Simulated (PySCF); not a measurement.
# C6H4F2O: NMR shielding calculation

The run: NMR shielding calculation of C6H4F2O (2,3-difluorophenol), SMILES Oc1cccc(F)c1F. Method and program: GIAO PBE0/pcSseg-1 NMR shielding, non-relativistic, gas phase (PySCF 2.14.0).

The geometry comes from this level: GFN2-xTB, MD frame at 4885.5 fs, 500 K. Figures and captions count atoms from 1; the log counts them from 0 in places.

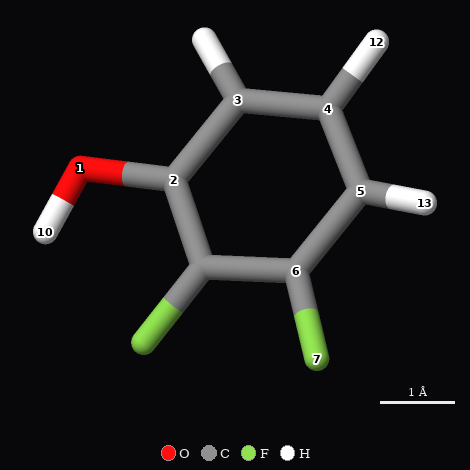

Fig. 1: The structure as given in the input (stick view, seen at a tilt; atoms are numbered from 1 in the order of the input). Bond lengths as drawn: C–C 1.34 to 1.40 Å, C–F 1.31 to 1.38 Å, C–H 1.04 to 1.12 Å, C–O 1.40 Å and H–O 0.98 Å.

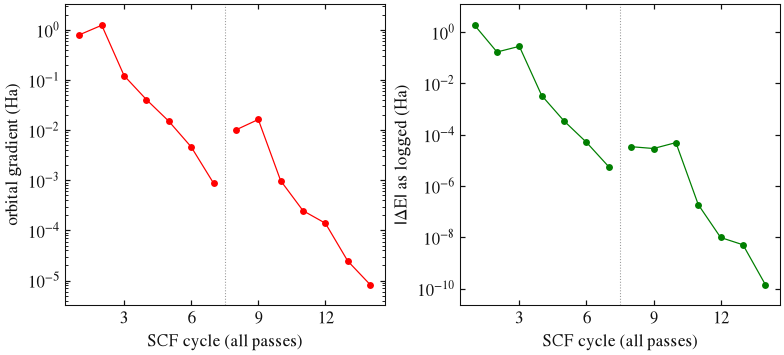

Fig. 2: Convergence of the self-consistent field: orbital gradient and size of the energy change against the SCF cycle. The dotted line marks the change from a coarse to the final integration grid. The first 7 cycles use a coarse grid, the final grid takes over at cycle 8, and the field converges after 14 cycles in all.

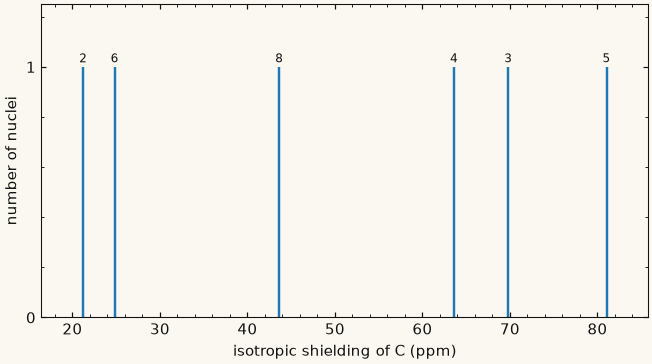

Fig. 3: Isotropic shieldings of the carbon nuclei in this fixed geometry, labelled by atom number; shielding grows to the right, so chemical shift grows to the left. The least shielded is C2 (21.2 ppm), the most shielded C5 (81.0 ppm).

The input and output of the run follow.

### The input
```
{"job": {"kind": "nmr", "xc": "PBE0", "basis": "pcSseg-1", "pop": false}, "charge": 0, "multiplicity": 1}
O      5.890481    -0.710953    -0.787687
C      5.100340    -0.317742    -1.876803
C      5.265871     1.010642    -2.285046
C      4.550764     1.385688    -3.395122
C      3.616220     0.623658    -3.985690
C      3.411110    -0.652124    -3.450949
F      2.536266    -1.570856    -3.988580
C      4.150690    -1.160503    -2.457390
F      3.902749    -2.276123    -1.814851
H      5.586842    -1.594501    -0.476172
H      6.039175     1.493102    -1.777645
H      4.775724     2.391185    -3.824152
H      3.084973     0.768557    -4.891017
```

The first line tells a small driver script what to run in PySCF; the rest is the geometry in Å.

Command:
```bash
OMP_NUM_THREADS=1 python <driver script> task.json out
```

### The program's output
```
coarse grid: 12256 points
cycle   1  E = -505.1373230175  dE =  1.854e+00  |g| = 7.996e-01  |ddm| = 3.699e+00
cycle   2  E = -504.9694017072  dE =  1.679e-01  |g| = 1.241e+00  |ddm| = 1.693e+00
cycle   3  E = -505.2483039022  dE = -2.789e-01  |g| = 1.223e-01  |ddm| = 1.161e+00
cycle   4  E = -505.2516643221  dE = -3.360e-03  |g| = 4.067e-02  |ddm| = 1.600e-01
cycle   5  E = -505.2520065161  dE = -3.422e-04  |g| = 1.507e-02  |ddm| = 5.007e-02
cycle   6  E = -505.2520571146  dE = -5.060e-05  |g| = 4.635e-03  |ddm| = 1.858e-02
cycle   7  E = -505.2520627233  dE = -5.609e-06  |g| = 8.748e-04  |ddm| = 4.920e-03
final grid: 123152 points
cycle   8  E = -505.3277201190  dE = -3.408e-05  |g| = 1.014e-02  |ddm| = 3.814e-02
cycle   9  E = -505.3276911642  dE =  2.895e-05  |g| = 1.636e-02  |ddm| = 2.131e-02
cycle  10  E = -505.3277403086  dE = -4.914e-05  |g| = 9.831e-04  |ddm| = 1.321e-02
cycle  11  E = -505.3277404968  dE = -1.882e-07  |g| = 2.475e-04  |ddm| = 1.126e-03
cycle  12  E = -505.3277405066  dE = -9.814e-09  |g| = 1.392e-04  |ddm| = 3.532e-04
cycle  13  E = -505.3277405117  dE = -5.099e-09  |g| = 2.454e-05  |ddm| = 1.588e-04
cycle  14  E = -505.3277405118  dE = -1.429e-10  |g| = 8.309e-06  |ddm| = 2.881e-05
converged SCF energy = -505.3277405118

GIAO shielding tensors (ppm)
atom      isotropic    diamagn.    paramagn.     s11        s22        s33       span
  0 O      214.861     389.713    -174.852    148.176    220.337    276.070    127.894
  1 C       21.231     265.137    -243.905    -56.932      6.406    114.219    171.150
  2 C       69.809     250.556    -180.747    -21.793     63.680    167.540    189.333
  3 C       63.617     252.383    -188.766    -28.443     35.073    184.220    212.663
  4 C       81.037     250.365    -169.328      4.907     69.399    168.807    163.900
  5 C       24.829     249.924    -225.095    -33.620     22.092     86.014    119.634
  6 F      312.117     476.881    -164.764    227.780    308.137    400.435    172.654
  7 C       43.637     246.636    -202.999     -2.106     31.389    101.629    103.735
  8 F      361.791     475.622    -113.830    286.865    325.001    473.507    186.642
  9 H       26.123      33.690      -7.567     16.629     27.338     34.404     17.775
 10 H       24.640      29.972      -5.332     21.497     23.647     28.777      7.280
 11 H       24.222      24.970      -0.748     20.078     25.578     27.009      6.931
 12 H       25.008      29.834      -4.826     21.579     25.296     28.150      6.571
```

### Results in brief

```csv
quantity,value
outcome,converged
total energy,−505.327741 hartree
HOMO,−7.08 eV
LUMO,−0.47 eV
dipole moment,1.07 D
"isotropic shielding, O",214.9 ppm
"isotropic shielding, C",21.2 to 81.0 ppm
"isotropic shielding, F",312.1 to 361.8 ppm
"isotropic shielding, H",24.2 to 26.1 ppm
hardware,"1 CPU thread, shared host"
wall time,19 s
peak memory,0.81 GiB
```

Hardware: one thread of Arm Neoverse V2. The machine was shared with other jobs.
